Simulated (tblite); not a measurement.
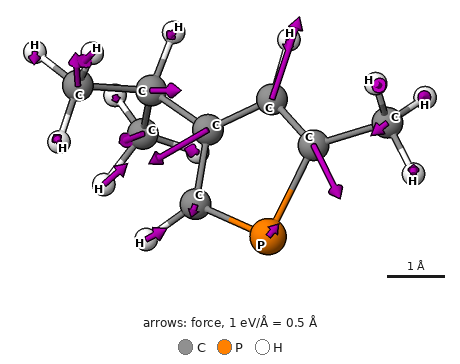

Starting geometry of C8H12P (charge −1) with the computed forces as purple arrows. A ball-and-stick model, seen at a tilt.

All numbers below come from GFN2-xTB geometry optimisation, gas phase (tblite). 

**Is this structure relaxed? If not, where do the atoms go?**

It isn't relaxed: the largest force vector, on a C atom, is 3.16 eV/Å. The final displacements have little in common with the starting forces (cosine between the two patterns 0.24). The energy falls by 9.92 kcal/mol in 68 geometry steps. The largest move after the best rigid fit is that of an H atom, 0.27 Å. By element the largest moves are H 0.27 Å, C 0.11 Å, P 0.10 Å. Near-neighbour distances that change, for instance: C–C 1.352 → 1.402 Å, C–C 1.338 → 1.381 Å, C–H 1.130 → 1.088 Å, C–P 1.798 → 1.757 Å. Bond angles that change, for instance: H–C–H 114.6° → 108.7°, H–C–H 113.4° → 107.5°, C–C–C 119.9° → 124.7°. The run took 0.56 s on 1 thread of Arm Neoverse V1, on a shared host.
